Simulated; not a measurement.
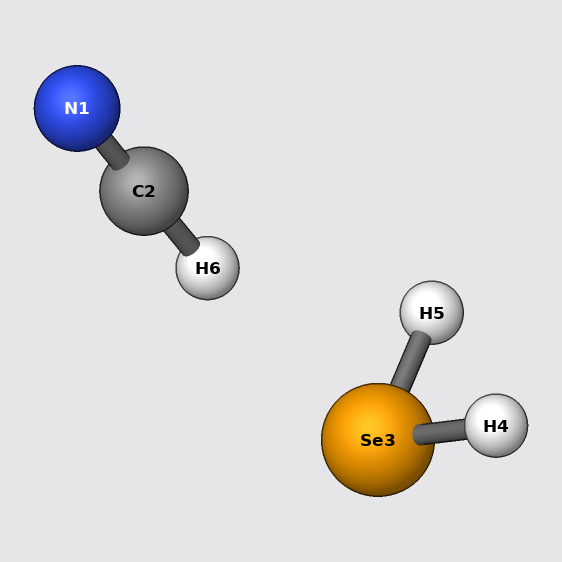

The questions are on Mulliken charges. Computed geometry: PBE-D4/def2-SVP optimisation. No frequency run is at hand to confirm it as a minimum. Method: RKS PBE-D4/def2-SVP.

### Which atom carries the highest charge (most positive or least negative)?

H4, H5 (0.07 e).

### And the lowest?

C2 (−0.09 e).

Give the Mulliken charges atom by atom.

| atom | value (e) |
| --- | --- |
| N1 | −0.01 |
| C2 | −0.09 |
| Se3 | −0.08 |
| H4 | 0.07 |
| H5 | 0.07 |
| H6 | 0.04 |

Mulliken values depend strongly on the basis set and can even reverse the polarity of a bond.

Time and hardware: the run behind this (6 atoms in its input) took 39 s of wall time on 2 threads of Arm Neoverse V1. The host was shared, so the time is rough. The program was a development build.
